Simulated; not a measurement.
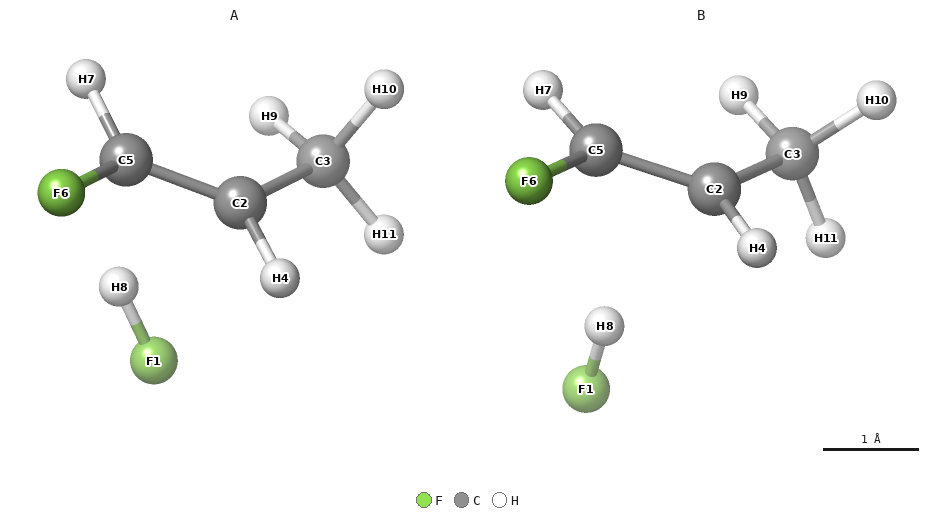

Two geometries of C3H6F2 (started from a transition state, displaced along its imaginary mode), drawn at one scale. One is the start of a relaxation, the other its converged end. A ball-and-stick model, seen at a tilt.

Level of theory: RKS PBE0-D4/def2-TZVP. Settings: force threshold 0.005 eV/Å; at most 200 steps.

Which one is relaxed?

Answer. Structure B is the relaxed one. Over 9 accepted moves (10 points after the start) the energy falls by 22.4 kcal/mol. Largest force component: 2.3 eV/Å at the start, 0.0039 eV/Å at the end. The line search rejected the trial step at point 4 of the run, counted from 0. The atom that moves furthest after the best rigid fit is F1 (0.64 Å). Largest moves by element: F 0.64 Å, H 0.49 Å, C 0.21 Å. Among the contacts that change: C2–C5 1.302 → 1.325 Å, C5–F6 1.353 → 1.335 Å, C2–H4 1.105 → 1.087 Å, F1–H8 0.938 → 0.933 Å. Bond angles that change, for instance: C2–C3–H10 103.0° → 110.5°, C2–C3–H11 115.8° → 111.1°, C3–C2–H4 115.6° → 118.8°. Among other motions, groups turn about C2–C3 by about 20°.

The PBE0-D4/def2-TZVP run behind this (11 atoms in its input) needed 19 s on 4 threads (processor not recorded). The program was a development build.
